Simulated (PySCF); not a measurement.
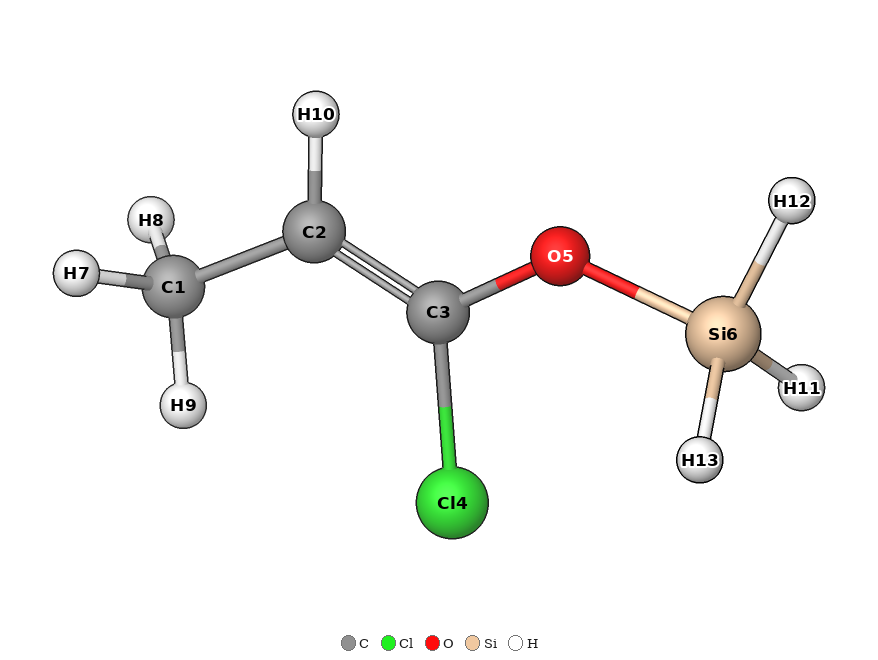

The computed structure is the end point of a GFN2-xTB optimisation. No frequency run is at hand to confirm it as a minimum. Properties computed with B3LYP/pcJ-1 indirect spin-spin coupling, non-relativistic, gas phase (PySCF 2.14.0). Isotopes: 13C, 1H, 17O, 29Si.

Give the spin–spin coupling constants of these pairs, with the number of bonds between them: O5/Si6, Si6/H12, Si6/H11, Si6/H13, C3/Si6, C2/Si6.

```tsv
pair	bonds apart	J (Hz)
O5, Si6	1	−23.6
Si6, H12	1	−243.8
Si6, H11	1	−236.0
Si6, H13	1	−235.9
C3, Si6	2	3.3
C2, Si6	3	−3.0
```

The geometry is semi-empirical. Around Si such bond lengths and angles can be off by a tenth of an ångström or more and by several degrees, and values that hang on the shape move with them.

The B3LYP/pcJ-1 indirect spin-spin coupling run behind this (13 atoms in its input) took 74 s on one thread of Arm Neoverse N1, with a peak memory of 0.98 GiB. The host was shared with other jobs.
